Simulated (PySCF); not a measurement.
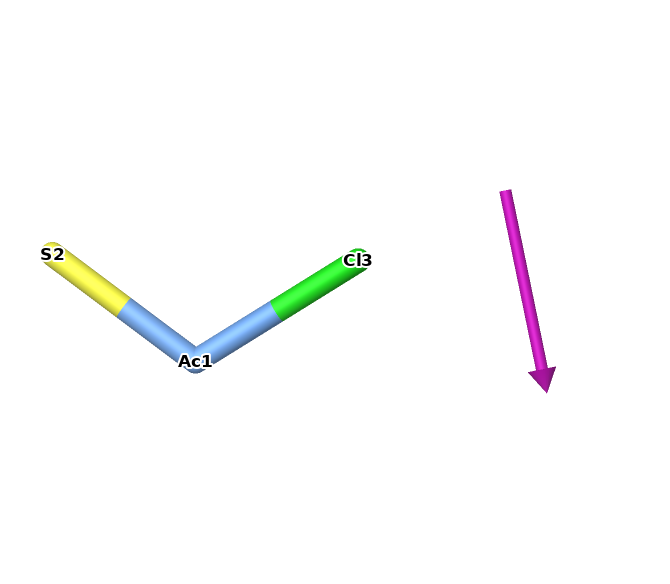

The arrow beside the molecule shows the direction of the dipole moment, from the negative to the positive end (its length means nothing). The species is neutral and a spin singlet. Computed geometry: B3LYP/RSC97/def2-SVP with core potentials optimisation. Level of theory: RKS-based B3LYP, Ac Stuttgart RSC 1997 with ECP60, S def2-SVP, Cl def2-SVP; scalar-relativistic core potentials; density fitting (PySCF 2.14.0).

**Estimate the dipole moment.**

8.86 D; it points from the side of S2 to the side of Ac1 (the outermost atoms at the two ends).

The search tried a few shapes and spins; others may lie lower.

Time and hardware: the PySCF run behind this (3 atoms in its input) needed 60 s on 4 threads (processor not recorded).
